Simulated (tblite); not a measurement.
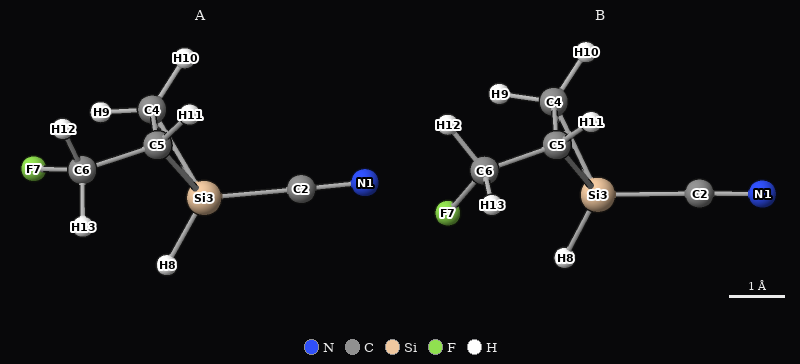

Two geometries of C₄H₆FNSi, drawn at one scale. One is the start of a relaxation, the other its converged end. A ball-and-stick model, seen at a tilt.

These are results of GFN2-xTB geometry optimisation, gas phase in tblite 0.8.0, not measurements. 

> Which of the two is the end point?

Structure B is the relaxed one. F7 moves most after the best rigid fit: 0.87 Å. Largest moves by element: F 0.87 Å, H 0.68 Å, N 0.27 Å, Si 0.23 Å, C 0.14 Å. Near-neighbour distances that change, for instance: C2–Si3 1.794 → 1.853 Å, Si3–C5 1.853 → 1.896 Å, C5–H11 1.122 → 1.084 Å, C4–H10 1.112 → 1.081 Å. Bond angles that change, for instance: C5–Si3–H8 115.9° → 123.7°, C2–Si3–C5 120.2° → 112.9°, C4–Si3–H8 118.7° → 125.1°. Among other motions, torsion angles change about C5–C6 by about 40°. Over 68 geometry steps the energy falls by 11.1 kcal/mol. Cost: 0.67 s on 1 thread of Arm Neoverse N1, with other jobs on the host.
